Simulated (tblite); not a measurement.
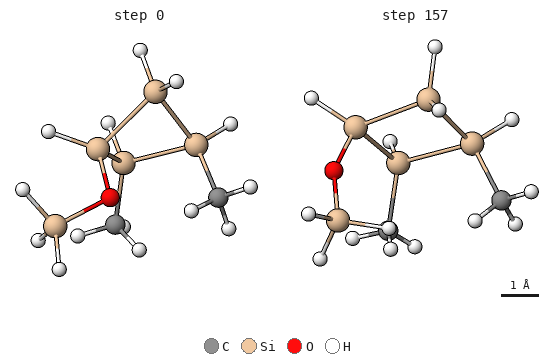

The structure of C$_{2}$H$_{14}$OSi$_{5}$ before (left) and after (right) a relaxation, at one scale.

A ball-and-stick model, seen from a free direction.

Method: GFN2-xTB geometry optimisation, gas phase in tblite 0.8.0. 

Question: What changed between the two?

Answer: The energy falls by 2.022 eV in 157 geometry steps. An H atom moves most after the best rigid fit: 1.92 Å. By element the largest moves are H 1.92 Å, O 1.76 Å, Si 0.95 Å, C 0.28 Å. Near-neighbour distances that change, for instance: Si–Si 2.748 → 3.168 Å, Si–Si 3.022 → 3.365 Å, Si–Si 2.997 → 3.328 Å, Si–Si 2.243 → 2.386 Å. Bond angles that change, for instance: Si–O–Si 105.3° → 153.3°, H–Si–H 117.2° → 102.4°, O–Si–H 112.9° → 98.1°. Among other motions, torsion angles change about O–Si by about 155°, O–Si by about 150°, Si–Si by about 30°. Cost: 4.4 s on 1 thread of Intel(R) Xeon(R) Processor, with other jobs on the host.
